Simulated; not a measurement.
# Calculations on CH$_{9}$NSi

### Relaxation

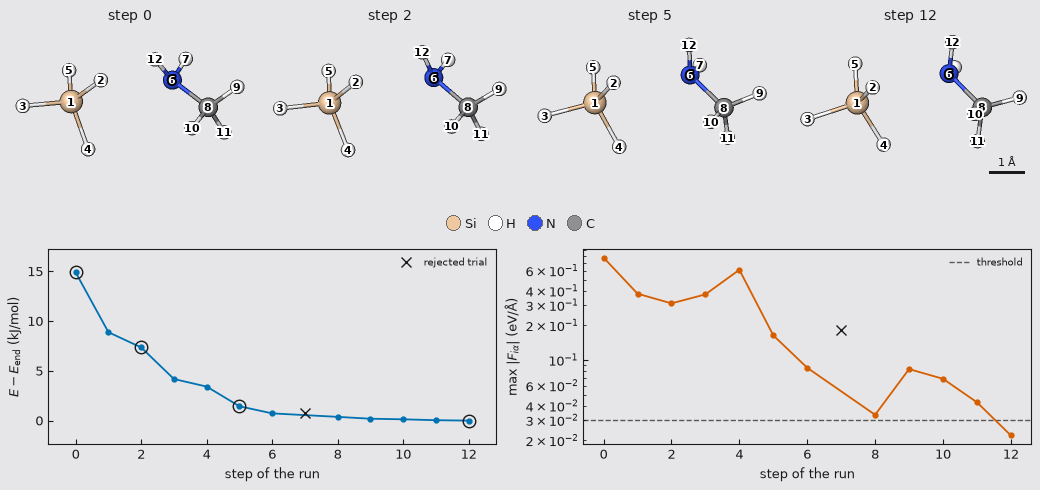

Frames of a relaxation of CH9NSi, marked on the history of the run. Style: ball-and-stick. Shown at a tilt.

The run was meant to prepare an end point of a later path (reaction) calculation, from a guessed geometry; whether the relaxed structure still is that end point isn't judged here.

Theory: RKS PBE-D4/def2-SVP. (no spin polarisation; force threshold 0.03 eV/Å; at most 50 steps)

**What happens along the run?**

After 11 accepted moves (12 points after the start) the energy has fallen by 14.9 kJ/mol. The largest force component goes from 0.78 to 0.022 eV/Å. The line search rejected the trial step at point 7 of the run, counted from 0. The atom that moves furthest after the best rigid fit is H11 (0.84 Å). By element the largest moves are H 0.84 Å, N 0.27 Å, Si 0.18 Å, C 0.18 Å. Among the contacts that change: Si1–N6 3.018 → 2.785 Å, Si1–H2 1.476 → 1.503 Å, N6–H12 1.044 → 1.028 Å, Si1–H3 1.508 → 1.519 Å. Among the angles between lasting bonds that change: H2–Si1–H5 109.7° → 113.2°, H2–Si1–H3 107.8° → 105.4°, H7–N6–H12 108.6° → 106.3°. The run took 21 s on 2 threads of Intel(R) Xeon(R) Platinum 8259CL CPU @ 2.50GHz (Skylake/Cascade Lake), with other jobs on the host, peak memory 0.14 GiB. From step 0 to 2: H12 moves most (0.29 Å), energy −7.54 kJ/mol. From step 2 to 5: H11 moves most (0.41 Å), energy −5.91 kJ/mol. From step 5 to 12: H11 moves most (0.37 Å), energy −1.44 kJ/mol.

### Relaxation

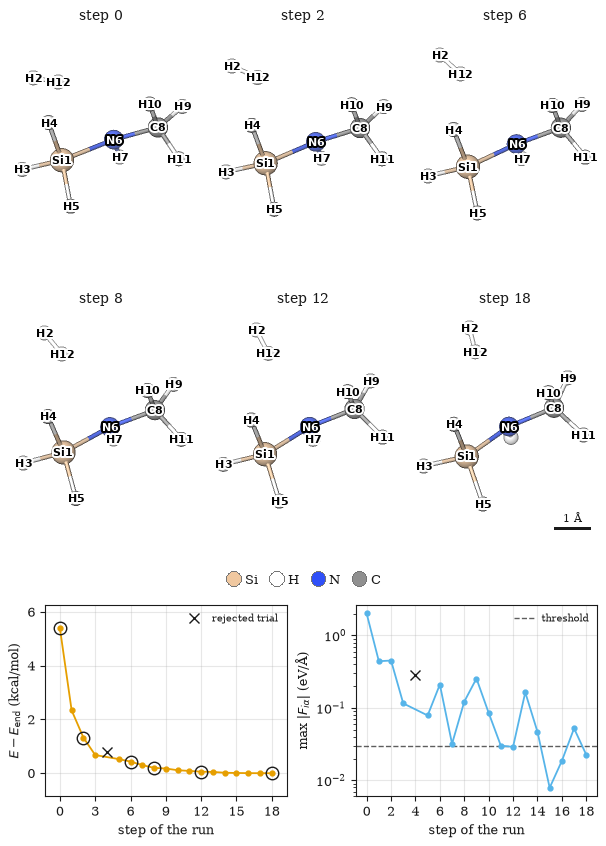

Frames of a relaxation of CH$_{9}$NSi, marked on the history of the run. Style: ball-and-stick. Shown at a tilt.

The run was meant to prepare an end point of a later path (reaction) calculation, from a guessed geometry; whether the relaxed structure still is that end point isn't judged here.

Computed with an electronic-structure code, RKS PBE-D4/def2-SVP.

Input
```yaml
crystal:
  periodic: [false, false, false]
  atoms:
    - { symbol: Si, position_ang: [-0.54205, 0.078443, -0.146598] }
    - { symbol: H, position_ang: [0.926039, -0.028488, 2.083012] }
    - { symbol: H, position_ang: [0.369794, -1.113349, -0.179478] }
    - { symbol: H, position_ang: [0.204826, 1.352544, 0.125981] }
    - { symbol: H, position_ang: [-1.16281, 0.228581, -1.520582] }
    - { symbol: "N", position_ang: [-1.744192, -0.16214, 1.161588] }
    - { symbol: H, position_ang: [-2.100326, -1.119727, 1.235573] }
    - { symbol: C, position_ang: [-2.757106, 0.84411, 1.434867] }
    - { symbol: H, position_ang: [-3.229751, 0.667818, 2.425582] }
    - { symbol: H, position_ang: [-2.283489, 1.848109, 1.484293] }
    - { symbol: H, position_ang: [-3.580367, 0.910423, 0.680194] }
    - { symbol: H, position_ang: [0.231532, -0.108824, 2.267968] }
basis:
  gaussian: { orbitals: def2-SVP }
hamiltonian:
  xc: pbe
  dispersion: d4
relax:
  f_tol: 0.03
  max_steps: 50
```

Launched with:
```bash
dft run input.yaml --threads 2 --pin off --max-ram 3072MiB --backend cpu --events-out ev --progress --plain --runs-dir out
```

What happens along the run?

After 17 accepted moves (18 points after the start) the energy has fallen by 5.40 kcal/mol. The largest force component goes from 2 to 0.023 eV/Å. The line search rejected the trial step at point 4 of the run, counted from 0. The forces were under the threshold at step 12 (counted from 0), but the run went on from there. The atom that moves furthest after the best rigid fit is H2 (1.58 Å). By element the largest moves are H 1.58 Å, Si 0.46 Å, N 0.33 Å, C 0.23 Å. Some distances before and after: H2–H12 0.723 → 0.774 Å, Si1–N6 1.793 → 1.750 Å. Among the angles between lasting bonds that change: Si1–N6–C8 120.8° → 123.3°, H5–Si1–N6 113.6° → 115.9°. From step 0 to 2: H2 moves most (0.38 Å), energy −4.08 kcal/mol. From step 2 to 6: H2 moves most (0.39 Å), energy −0.89 kcal/mol. From step 6 to 8: H2 moves most (0.33 Å), energy −0.23 kcal/mol. From step 8 to 12: H2 moves most (0.31 Å), energy −0.14 kcal/mol. From step 12 to 18: H2 moves most (0.35 Å), energy −0.06 kcal/mol.

Limits of the set-up: the start holds two separate molecules, 2.3 Å apart at their closest, whose relative position is a soft coordinate.

### Path

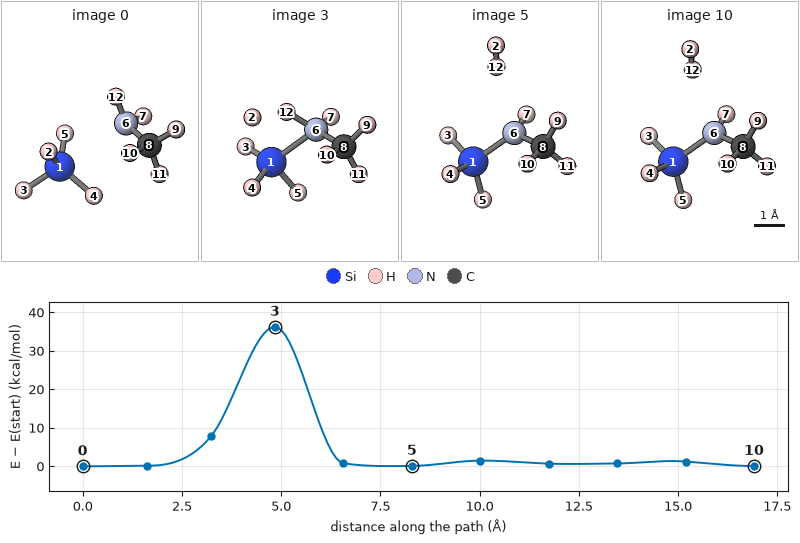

A search for the minimum-energy path of CH₉NSi, made up at the start of SiH4 and CH5N by the nudged elastic band. Images are numbered from 0 (start) to 10 (end). A ball-and-stick model, seen at a tilt.

Level of theory: RKS PBE-D4/def2-SVP. Settings: 9 movable images; climbing image; force threshold 0.03 eV/Å; iteration limit 60; starting path through a guess of the saddle point.

Q: Read off the barrier and say what moves.

A: The path has more than one stage, and so few images may leave a stage unresolved. Breaking: N6–H12 (1.03 → 1.22 at the top → 2.48 Å), Si1–H2 (1.50 → 1.91 at the top → 4.27 Å). Forming: H2–H12 (2.91 → 1.16 at the top → 0.77 Å), Si1–N6 (2.78 → 1.93 at the top → 1.75 Å). The barrier is about 36.3 kcal/mol in both directions, with image 3 at the top; the ends have nearly the same energy. The band converged in 32 iterations. The largest component of the band force went from 11 to 0.026 eV/Å. The climbing image converged on the top of the path. Its vibrational analysis gives one imaginary mode (1215i cm⁻¹), as a transition state must have.

Limits of the set-up: the start holds two separate molecules, 2.7 Å apart at their closest, whose relative position is a soft coordinate.
